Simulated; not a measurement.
# Run report: BH$_{2}$ClF$_{2}$, nudged elastic band

BH$_{2}$ClF$_{2}$, computed with RKS B3LYP-D4/def2-SVP.

It belongs to a series of runs on one base structure; here: band between the two ends. Figures and captions count atoms from 1; the log counts them from 0 in places.

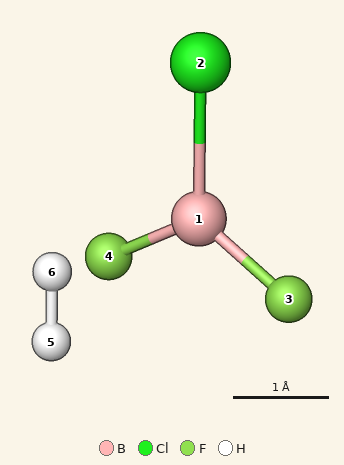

Fig. 1: The structure as given in the input (ball-and-stick view, seen at a tilt; atoms are numbered from 1 in the order of the input). Bond lengths as drawn: B–Cl 1.75 Å, B–F 1.31 Å and H–H 0.76 Å.

### Input file
```yaml
crystal:
  periodic: [false, false, false]
  atoms:
    - { symbol: B, position_ang: [-0.012489, 0.465404, 0.154069] }
    - { symbol: Cl, position_ang: [-0.032134, 0.94806, 1.839251] }
    - { symbol: F, position_ang: [1.125553, 0.318396, -0.484615] }
    - { symbol: F, position_ang: [-1.136492, 0.261529, -0.493802] }
    - { symbol: H, position_ang: [0.111493, -2.466155, 0.500973] }
    - { symbol: H, position_ang: [0.061871, -2.197836, 1.210423] }
basis:
  gaussian: { orbitals: def2-SVP }
hamiltonian:
  xc: b3lyp
  dispersion: d4
neb:
  order_check: false
  images: 7
  f_tol: 0.05
  max_iterations: 60
  final_atoms:
    - { symbol: B, position_ang: [0.00452494, -0.33014102, -0.57112802] }
    - { symbol: Cl, position_ang: [-0.03885884, -0.10338077, 2.52820747] }
    - { symbol: F, position_ang: [1.13870186, 0.32780201, -0.69318182] }
    - { symbol: F, position_ang: [-1.12040664, 0.33485589, -0.73211558] }
    - { symbol: H, position_ang: [-0.00157924, -1.51876962, -0.39743912] }
    - { symbol: H, position_ang: [0.13541992, -1.38096849, 2.59195607] }
  initial_path:
    images:
      - { positions_ang: [[-0.012489, 0.465404, 0.154069], [-0.032134, 0.94806, 1.839251], [1.125553, 0.318396, -0.484615], [-1.136492, 0.261529, -0.493802], [0.111493, -2.466155, 0.500973], [0.061871, -2.197836, 1.210423]] }
      - { positions_ang: [[-0.00921068, 0.35140803, 0.11790077], [-0.0269778, 0.7017224, 1.93415552], [1.13099488, 0.24580745, -0.52447887], [-1.1370752, 0.20082123, -0.53455714], [0.10019026, -2.20274815, 0.48813157], [0.05988054, -1.96761296, 1.24514715]] }
      - { positions_ang: [[-0.00593236, 0.23741206, 0.08173255], [-0.02182161, 0.45538479, 2.02906004], [1.13643677, 0.17321891, -0.56434274], [-1.1376584, 0.14011346, -0.57531228], [0.08888752, -1.93934129, 0.47529014], [0.05789007, -1.73738992, 1.2798713]] }
      - { positions_ang: [[-0.00265403, 0.12341609, 0.04556432], [-0.01666541, 0.20904719, 2.12396456], [1.14187865, 0.10063036, -0.60420661], [-1.1382416, 0.07940569, -0.61606743], [0.07758478, -1.67593444, 0.46244871], [0.05589961, -1.50716688, 1.31459544]] }
      - { positions_ang: [[0.00062429, 0.00942011, 0.00939609], [-0.01150921, -0.03729042, 2.21886908], [1.14732054, 0.02804181, -0.64407048], [-1.1388248, 0.01869792, -0.65682257], [0.06628205, -1.41252759, 0.44960728], [0.05390914, -1.27694384, 1.34931959]] }
      - { positions_ang: [[0.00159945, -0.07547017, -0.13573494], [-0.01834662, -0.05381301, 2.29620368], [1.14516587, 0.10298186, -0.65634831], [-1.13422026, 0.09773741, -0.67564582], [0.04931672, -1.43908809, 0.23784568], [0.07428684, -1.30295001, 1.65997871]] }
      - { positions_ang: [[0.00257461, -0.16036045, -0.28086596], [-0.02518402, -0.07033559, 2.37353828], [1.1430112, 0.17792191, -0.66862615], [-1.12961572, 0.17677691, -0.69446908], [0.0323514, -1.4656486, 0.02608408], [0.09466453, -1.32895617, 1.97063783]] }
      - { positions_ang: [[0.00354978, -0.24525074, -0.42599699], [-0.03202143, -0.08685818, 2.45087287], [1.14085653, 0.25286196, -0.68090399], [-1.12501118, 0.2558164, -0.71329233], [0.01538608, -1.49220911, -0.18567752], [0.11504222, -1.35496233, 2.28129695]] }
      - { positions_ang: [[0.00452494, -0.33014102, -0.57112802], [-0.03885884, -0.10338077, 2.52820747], [1.13870186, 0.32780201, -0.69318182], [-1.12040664, 0.33485589, -0.73211558], [-0.00157924, -1.51876962, -0.39743912], [0.13541992, -1.38096849, 2.59195607]] }
```

Launched with:
```bash
dft run input.yaml --threads 1 --pin off --max-ram 2048MiB --backend cpu --events-out ev --progress --plain --runs-dir out
```

### What the program printed
```
Engine: dft, x86_64-unknown-linux-gnu
Functional definition: B3LYP
  parameter a0 = 0.2
  parameter ax = 0.72
  parameter ac = 0.81
  exchange = (1 - a0 - ax)*slater_x + ax*b88_x + a0*exact_x
  correlation = (1 - ac)*vwn_rpa_c + ac*lyp_c
721 factors; integrals over basis functions are off by at most 4.1e-4 eV
mean field evaluation 1: about -18658.8639 eV, gradient 3.6e1 eV
mean field evaluation 2: about -18656.7442 eV, gradient 5.3e1 eV
mean field evaluation 4: about -18660.7684 eV, gradient 5.0e-1 eV
mean field evaluation 8: about -18660.8102 eV, gradient 7.2e-2 eV
mean field -18660.81019984 eV, -685.7721260926 hartree, gradient 9.1e-6 eV, S^2 0.000000; 0 other end points of the search recorded, 0 dependent functions left out
the calculation of the forces begins
reference -18660.81039388 eV, -685.7721332236 hartree; 21, 21 occupied and 49, 49 virtual orbitals, 721 factors
726 factors; integrals over basis functions are off by at most 1.0e-3 eV
mean field evaluation 16: about -18658.4791 eV, gradient 3.4e1 eV
mean field -18660.27092742 eV, -685.7523081967 hartree, gradient 7.0e-5 eV, S^2 0.000000; 0 other end points of the search recorded, 0 dependent functions left out
[... from here on the field's lines of each further geometry are left out, up to the last ...]
NEB iter   1: max|band force component| = 6.841e0 eV/Å  barrier→ = 3.0214 eV  barrier← = 2.4597 eV  Δτ_max = 0.1964 Å  (224 SCF iters)
NEB iter   2: max|band force component| = 2.853e0 eV/Å  barrier→ = 1.9397 eV  barrier← = 1.3780 eV  Δτ_max = 0.1938 Å  (229 SCF iters)
NEB iter   3: max|band force component| = 6.497e0 eV/Å  barrier→ = 1.6980 eV  barrier← = 1.1364 eV  Δτ_max = 0.1051 Å  (207 SCF iters)
NEB iter   4: max|band force component| = 1.022e0 eV/Å  barrier→ = 1.7012 eV  barrier← = 1.1396 eV  Δτ_max = 0.1808 Å  (198 SCF iters)
NEB iter   5: max|band force component| = 6.988e-1 eV/Å  barrier→ = 1.6863 eV  barrier← = 1.1247 eV  Δτ_max = 0.2000 Å  (202 SCF iters)
NEB iter   6: max|band force component| = 8.531e0 eV/Å  barrier→ = 1.9746 eV  barrier← = 1.4129 eV  Δτ_max = 0.1002 Å  (207 SCF iters)
NEB iter   7: max|band force component| = 3.985e0 eV/Å  barrier→ = 1.6671 eV  barrier← = 1.1055 eV  Δτ_max = 0.2000 Å  (198 SCF iters)
NEB iter   8: max|band force component| = 7.600e0 eV/Å  barrier→ = 1.8392 eV  barrier← = 1.2776 eV  Δτ_max = 0.0996 Å  (202 SCF iters)
NEB iter   9: max|band force component| = 2.827e0 eV/Å  barrier→ = 1.5943 eV  barrier← = 1.0326 eV  Δτ_max = 0.1835 Å  (201 SCF iters)
NEB iter  10: max|band force component| = 1.621e1 eV/Å  barrier→ = 2.6112 eV  barrier← = 2.0496 eV  Δτ_max = 0.0977 Å  (203 SCF iters)
NEB iter  11: max|band force component| = 6.652e0 eV/Å  barrier→ = 1.4462 eV  barrier← = 0.8845 eV  Δτ_max = 0.1949 Å  (198 SCF iters)
NEB iter  12: max|band force component| = 2.443e0 eV/Å  barrier→ = 1.6704 eV  barrier← = 1.1087 eV  Δτ_max = 0.1447 Å  (202 SCF iters)
NEB iter  13: max|band force component| = 4.024e0 eV/Å  barrier→ = 1.6505 eV  barrier← = 1.0888 eV  Δτ_max = 0.0779 Å  (204 SCF iters)
NEB iter  14: max|band force component| = 1.516e0 eV/Å  barrier→ = 1.6530 eV  barrier← = 1.0913 eV  Δτ_max = 0.1457 Å  (192 SCF iters)
NEB iter  15: max|band force component| = 4.375e0 eV/Å  barrier→ = 1.6662 eV  barrier← = 1.1045 eV  Δτ_max = 0.0726 Å  (205 SCF iters)
NEB iter  16: max|band force component| = 2.398e0 eV/Å  barrier→ = 1.6632 eV  barrier← = 1.1015 eV  Δτ_max = 0.0756 Å  (196 SCF iters)
NEB iter  17: max|band force component| = 1.728e0 eV/Å  barrier→ = 1.6644 eV  barrier← = 1.1027 eV  Δτ_max = 0.0379 Å  (196 SCF iters)
NEB iter  18: max|band force component| = 7.332e-1 eV/Å  barrier→ = 1.6642 eV  barrier← = 1.1025 eV  Δτ_max = 0.0706 Å  (193 SCF iters)
NEB iter  19: max|band force component| = 1.850e0 eV/Å  barrier→ = 1.6640 eV  barrier← = 1.1023 eV  Δτ_max = 0.0364 Å  (191 SCF iters)
NEB iter  20: max|band force component| = 8.292e-1 eV/Å  barrier→ = 1.6604 eV  barrier← = 1.0987 eV  Δτ_max = 0.0371 Å  (205 SCF iters)
NEB iter  21: max|band force component| = 1.813e-1 eV/Å  barrier→ = 1.6640 eV  barrier← = 1.1024 eV  CI = image 4  Δτ_max = 0.0721 Å  (199 SCF iters)
NEB iter  22: max|band force component| = 1.226e0 eV/Å  barrier→ = 1.6642 eV  barrier← = 1.1025 eV  CI = image 4  Δτ_max = 0.0356 Å  (178 SCF iters)
NEB iter  23: max|band force component| = 5.228e-1 eV/Å  barrier→ = 1.6642 eV  barrier← = 1.1025 eV  CI = image 4  Δτ_max = 0.0264 Å  (163 SCF iters)
NEB iter  24: max|band force component| = 4.781e-1 eV/Å  barrier→ = 1.6642 eV  barrier← = 1.1025 eV  CI = image 4  Δτ_max = 0.0703 Å  (159 SCF iters)
NEB iter  25: max|band force component| = 9.014e-1 eV/Å  barrier→ = 1.6642 eV  barrier← = 1.1025 eV  CI = image 4  Δτ_max = 0.0360 Å  (165 SCF iters)
NEB iter  26: max|band force component| = 6.740e-1 eV/Å  barrier→ = 1.6642 eV  barrier← = 1.1025 eV  CI = image 4  Δτ_max = 0.0363 Å  (167 SCF iters)
NEB iter  27: max|band force component| = 1.755e0 eV/Å  barrier→ = 1.6642 eV  barrier← = 1.1025 eV  CI = image 4  Δτ_max = 0.0179 Å  (171 SCF iters)
NEB iter  28: max|band force component| = 9.817e-1 eV/Å  barrier→ = 1.6642 eV  barrier← = 1.1025 eV  CI = image 4  Δτ_max = 0.0359 Å  (168 SCF iters)
NEB iter  29: max|band force component| = 2.892e-1 eV/Å  barrier→ = 1.6642 eV  barrier← = 1.1025 eV  CI = image 4  Δτ_max = 0.0722 Å  (163 SCF iters)
NEB iter  30: max|band force component| = 3.751e0 eV/Å  barrier→ = 1.6642 eV  barrier← = 1.1025 eV  CI = image 4  Δτ_max = 0.0325 Å  (172 SCF iters)
NEB iter  31: max|band force component| = 1.833e0 eV/Å  barrier→ = 1.6642 eV  barrier← = 1.1025 eV  CI = image 4  Δτ_max = 0.0700 Å  (145 SCF iters)
NEB iter  32: max|band force component| = 3.781e-1 eV/Å  barrier→ = 1.6642 eV  barrier← = 1.1025 eV  CI = image 4  Δτ_max = 0.0702 Å  (157 SCF iters)
NEB iter  33: max|band force component| = 1.207e0 eV/Å  barrier→ = 1.6642 eV  barrier← = 1.1025 eV  CI = image 4  Δτ_max = 0.0359 Å  (168 SCF iters)
NEB iter  34: max|band force component| = 9.626e-1 eV/Å  barrier→ = 1.6642 eV  barrier← = 1.1025 eV  CI = image 4  Δτ_max = 0.0360 Å  (159 SCF iters)
NEB iter  35: max|band force component| = 5.836e-1 eV/Å  barrier→ = 1.6642 eV  barrier← = 1.1025 eV  CI = image 4  Δτ_max = 0.0357 Å  (164 SCF iters)
NEB iter  36: max|band force component| = 1.030e0 eV/Å  barrier→ = 1.6642 eV  barrier← = 1.1025 eV  CI = image 4  Δτ_max = 0.0179 Å  (160 SCF iters)
NEB iter  37: max|band force component| = 2.132e-1 eV/Å  barrier→ = 1.6642 eV  barrier← = 1.1025 eV  CI = image 4  Δτ_max = 0.0357 Å  (168 SCF iters)
NEB iter  38: max|band force component| = 2.766e-1 eV/Å  barrier→ = 1.6642 eV  barrier← = 1.1025 eV  CI = image 4  Δτ_max = 0.0179 Å  (157 SCF iters)
NEB iter  39: max|band force component| = 9.692e-2 eV/Å  barrier→ = 1.6642 eV  barrier← = 1.1025 eV  CI = image 4  Δτ_max = 0.0317 Å  (150 SCF iters)
NEB iter  40: max|band force component| = 7.664e-1 eV/Å  barrier→ = 1.6642 eV  barrier← = 1.1025 eV  CI = image 4  Δτ_max = 0.0154 Å  (141 SCF iters)
NEB iter  41: max|band force component| = 2.659e-1 eV/Å  barrier→ = 1.6642 eV  barrier← = 1.1025 eV  CI = image 4  Δτ_max = 0.0168 Å  (138 SCF iters)
NEB iter  42: max|band force component| = 5.965e-2 eV/Å  barrier→ = 1.6642 eV  barrier← = 1.1025 eV  CI = image 4  Δτ_max = 0.0318 Å  (139 SCF iters)
NEB iter  43: max|band force component| = 1.360e0 eV/Å  barrier→ = 1.6642 eV  barrier← = 1.1025 eV  CI = image 4  Δτ_max = 0.0158 Å  (155 SCF iters)
NEB iter  44: max|band force component| = 7.931e-1 eV/Å  barrier→ = 1.6642 eV  barrier← = 1.1025 eV  CI = image 4  Δτ_max = 0.0158 Å  (162 SCF iters)
NEB iter  45: max|band force component| = 4.256e-1 eV/Å  barrier→ = 1.6642 eV  barrier← = 1.1025 eV  CI = image 4  Δτ_max = 0.0159 Å  (174 SCF iters)
NEB iter  46: max|band force component| = 3.871e-1 eV/Å  barrier→ = 1.6642 eV  barrier← = 1.1025 eV  CI = image 4  Δτ_max = 0.0079 Å  (172 SCF iters)
NEB iter  47: max|band force component| = 2.871e-1 eV/Å  barrier→ = 1.6642 eV  barrier← = 1.1025 eV  CI = image 4  Δτ_max = 0.0040 Å  (150 SCF iters)
NEB iter  48: max|band force component| = 1.004e-1 eV/Å  barrier→ = 1.6642 eV  barrier← = 1.1025 eV  CI = image 4  Δτ_max = 0.0079 Å  (134 SCF iters)
NEB iter  49: max|band force component| = 1.438e-1 eV/Å  barrier→ = 1.6642 eV  barrier← = 1.1025 eV  CI = image 4  Δτ_max = 0.0040 Å  (139 SCF iters)
NEB iter  50: max|band force component| = 1.485e-1 eV/Å  barrier→ = 1.6642 eV  barrier← = 1.1025 eV  CI = image 4  Δτ_max = 0.0020 Å  (132 SCF iters)
the calculation of the forces begins
reference -18660.24474516 eV, -685.7513460166 hartree; 21, 21 occupied and 49, 49 virtual orbitals, 725 factors
722 factors; integrals over basis functions are off by at most 1.0e-3 eV
mean field evaluation 2368: about -18659.1410 eV, gradient 1.1e-5 eV
mean field -18659.14102612 eV, -685.7107850897 hartree, gradient 1.1e-5 eV, S^2 0.000000; 1 other end points of the search recorded, 0 dependent functions left out
the calculation of the forces begins
reference -18659.14120695 eV, -685.7107917352 hartree; 21, 21 occupied and 49, 49 virtual orbitals, 722 factors
NEB iter  51: max|band force component| = 4.989e-2 eV/Å  barrier→ = 1.6642 eV  barrier← = 1.1025 eV  CI = image 4  Δτ_max = 0.0000 Å  (308 SCF iters)
```

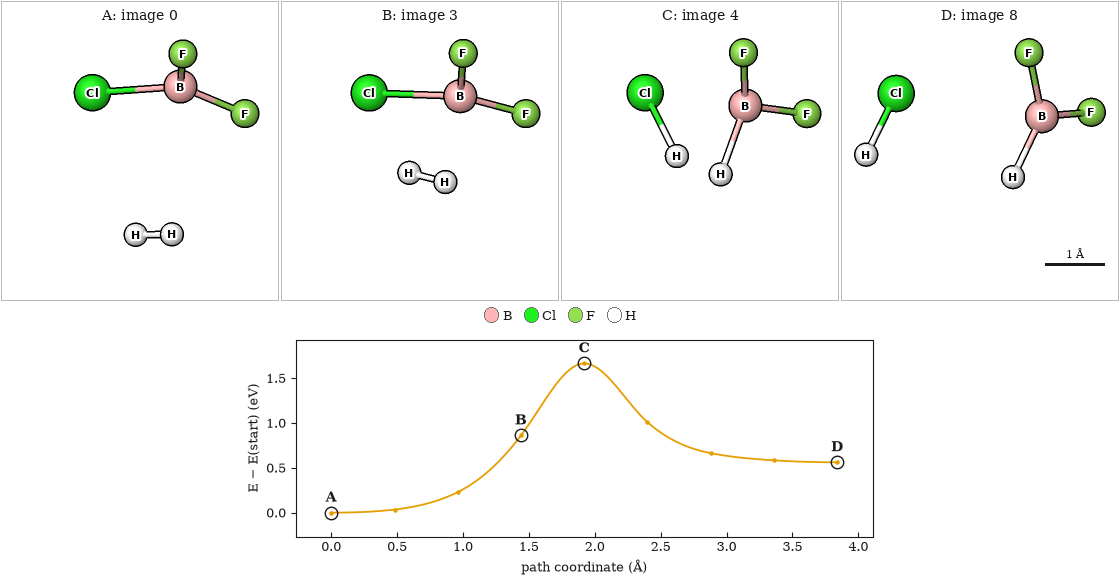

Fig. 2: Images of the last band (counted from 0; ball-and-stick, seen at a tilt) above the energy along the path; the line is a cubic interpolation that uses the forces. The highest image is number 4, 1.664 eV above the start and 1.103 eV above the end (the climbing image); the end lies 0.562 eV above the start. The path is 3.84 Å long. The band converged in 51 iterations.

```
Total energy: -18659.28712774 eV, -685.7161542253 hartree
Atom 0 at     0.016872    -0.285271     0.041203 Å, force    -0.000000     0.000009     0.000011 eV/Å
Atom 1 at    -0.002193     0.160250     2.110629 Å, force    -0.000000     0.000004    -0.000001 eV/Å
Atom 2 at     1.163863     0.129394    -0.475573 Å, force    -0.000001    -0.000002    -0.000002 eV/Å
Atom 3 at    -1.146725     0.068400    -0.483721 Å, force     0.000001    -0.000002    -0.000002 eV/Å
Atom 4 at     0.050537    -1.594767     0.292350 Å, force     0.000000    -0.000001     0.000003 eV/Å
Atom 5 at     0.035447    -1.148608     1.241411 Å, force     0.000000    -0.000008    -0.000009 eV/Å
Dipole moment:     0.009628    -0.376326     0.087632 e Å
this run last wrote the band of iteration 51 to [file]
```

### The last band as extended XYZ (Å, eV, eV/Å)
```
6
Properties=species:S:1:pos:R:3:forces:R:3 image=0 energy=-18660.95114
B    -0.0125    0.4654    0.1541   -0.0018   0.0047  -0.0038
Cl   -0.0321    0.9481    1.8393    0.0015  -0.0087  -0.0209
F     1.1256    0.3184   -0.4846    0.0087   0.0049   0.0108
F    -1.1365    0.2615   -0.4938   -0.0085   0.0041   0.0093
H     0.1115   -2.4662    0.5010    0.0007  -0.0037  -0.0110
H     0.0619   -2.1978    1.2104   -0.0006  -0.0013   0.0156
6
Properties=species:S:1:pos:R:3:forces:R:3 image=1 energy=-18660.91608
B    -0.0053    0.3228    0.1836   -0.0057   0.0660   0.0143
Cl   -0.0286    0.8086    1.8706   -0.0003   0.0673  -0.0196
F     1.1347    0.1942   -0.4560    0.0018   0.0331  -0.0074
F    -1.1296    0.1264   -0.4667   -0.0017   0.0313  -0.0086
H     0.0875   -2.1918    0.4411    0.0029  -0.0901   0.0041
H     0.0592   -1.9309    1.1537    0.0031  -0.1077   0.0171
6
Properties=species:S:1:pos:R:3:forces:R:3 image=2 energy=-18660.72115
B     0.0012    0.1638    0.2122   -0.0092   0.3257   0.0363
Cl   -0.0217    0.6074    1.9284   -0.0036   0.3058  -0.1415
F     1.1381    0.1094   -0.4489    0.0184   0.0812   0.0695
F    -1.1245    0.0376   -0.4579   -0.0310   0.0762   0.0569
H     0.0687   -1.9359    0.3940    0.0112  -0.3460   0.0015
H     0.0559   -1.6530    1.0985    0.0142  -0.4430  -0.0228
6
Properties=species:S:1:pos:R:3:forces:R:3 image=3 energy=-18660.09066
B     0.0090   -0.0587    0.1951   -0.0340   1.0275   0.6847
Cl   -0.0117    0.3775    2.0064   -0.0220   0.7777  -0.3897
F     1.1492    0.0887   -0.4627   -0.0590  -0.1008   0.1075
F    -1.1327    0.0195   -0.4721    0.0641  -0.0971   0.1080
H     0.0585   -1.7145    0.3656    0.0146  -0.5060   0.2015
H     0.0455   -1.3831    1.0940    0.0363  -1.1012  -0.7120
6
Properties=species:S:1:pos:R:3:forces:R:3 image=4 energy=-18659.28695
B     0.0169   -0.2853    0.0412    0.0000   0.0000   0.0000
Cl   -0.0022    0.1603    2.1106    0.0000   0.0000   0.0000
F     1.1639    0.1294   -0.4756    0.0000   0.0000   0.0000
F    -1.1467    0.0684   -0.4837    0.0000   0.0000   0.0000
H     0.0505   -1.5948    0.2923    0.0000   0.0000   0.0000
H     0.0354   -1.1486    1.2414    0.0000   0.0000   0.0000
6
Properties=species:S:1:pos:R:3:forces:R:3 image=5 energy=-18659.94160
B     0.0204   -0.3980   -0.1969    0.0099  -0.3656  -0.7025
Cl    0.0044    0.0216    2.2838    0.0039  -0.2326   0.4408
F     1.1545    0.1973   -0.4963   -0.0299   0.1177  -0.1131
F    -1.1371    0.1471   -0.5025    0.0253   0.1190  -0.1129
H     0.0453   -1.5766    0.1243    0.0003   0.0344  -0.3689
H     0.0303   -1.0620    1.5139   -0.0095   0.3272   0.8565
6
Properties=species:S:1:pos:R:3:forces:R:3 image=6 energy=-18660.28743
B     0.0200   -0.3955   -0.3717    0.0005  -0.0117  -0.1132
Cl    0.0092   -0.0474    2.5157   -0.0001  -0.0058   0.1394
F     1.1430    0.2538   -0.5827   -0.0077   0.0189  -0.0676
F    -1.1253    0.2123   -0.5861    0.0072   0.0192  -0.0676
H     0.0408   -1.5604   -0.0627    0.0000   0.0031  -0.0962
H     0.0301   -1.1334    1.8138    0.0001  -0.0238   0.2053
6
Properties=species:S:1:pos:R:3:forces:R:3 image=7 energy=-18660.36763
B     0.0162   -0.3531   -0.4794   -0.0012   0.0054  -0.0222
Cl    0.0162   -0.0701    2.5650   -0.0001   0.0045   0.0085
F     1.1348    0.3140   -0.6651    0.0003   0.0079  -0.0189
F    -1.1272    0.2719   -0.6613    0.0008   0.0067  -0.0186
H     0.0386   -1.5282   -0.2254   -0.0006   0.0041  -0.0275
H     0.0392   -1.3050    2.1925    0.0007  -0.0286   0.0787
6
Properties=species:S:1:pos:R:3:forces:R:3 image=8 energy=-18660.38947
B     0.0045   -0.3301   -0.5711   -0.0025  -0.0003   0.0025
Cl   -0.0389   -0.1034    2.5282   -0.0007  -0.0058   0.0001
F     1.1387    0.3278   -0.6932    0.0013  -0.0001  -0.0009
F    -1.1204    0.3349   -0.7321    0.0017  -0.0008  -0.0015
H    -0.0016   -1.5188   -0.3974   -0.0009   0.0017  -0.0017
H     0.1354   -1.3810    2.5920    0.0011   0.0052   0.0014
```

### Results in brief

```json
{"quantity": "outcome", "value": "converged"}
{"quantity": "highest image above the start", "value": "1.664 eV"}
{"quantity": "highest image above the end", "value": "1.103 eV"}
{"quantity": "hardware", "value": "1 thread of Intel Xeon (Granite Rapids), 192 GiB of memory available, shared host"}
{"quantity": "wall time", "value": "6.3 min"}
{"quantity": "peak memory", "value": "0.15 GiB"}
```

Whether the highest image is a saddle point, and of what order, was not checked.
